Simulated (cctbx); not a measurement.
# What bonding does to the structure factors of CsPbCl₃

CsPbCl₃ (space group Pm3̄m, No. 221), with a = 5.704 Å. Static structure factors of the conventional cell, from a density by PBE in GPAW (a 450 eV cutoff and 4 × 4 × 4 k-points), are set against those of free spherical atoms at the same places. The geometry is the one relaxed with PBE.

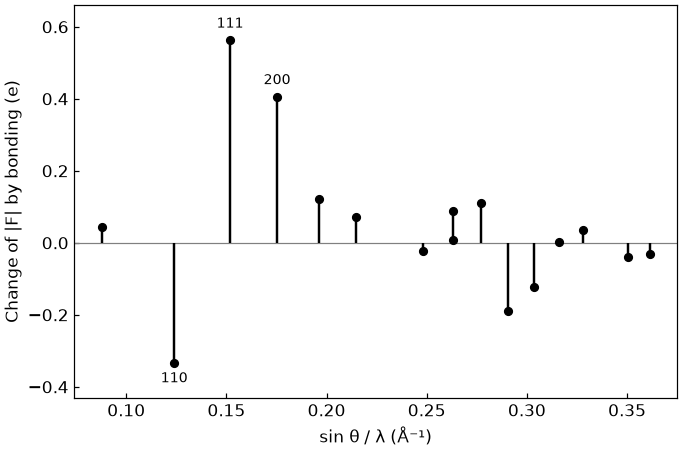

Among the reflections shown the largest change is on 111: |F| goes from 14.37 to 14.93 e, a change of +3.9 %. Past 0.25 Å⁻¹ no reflection shown changes by more than 0.19 e. Bonding rearranges the outer electrons, which are spread out and therefore scatter to small angles alone.

Unless a measurement is named, the values are calculated.

Wall times in the study that this comes from, which may hold more runs than are used here (CsPbCl3), on shared hosts:

| program | run | level | atoms | k-mesh | cutoff | hardware | wall time |
| --- | --- | --- | --- | --- | --- | --- | --- |
| GPAW | SCF and density | PBE | 5 | 4×4×4 | 450 eV | 4 MPI ranks of Arm Neoverse V2 | 7.4 s |
| cctbx | structure factors | – | – | – | – | 1 thread of Arm Neoverse V2 | 0.25 s |

Each time is that of one step. Some steps read the files of earlier runs, which need not all be listed here.
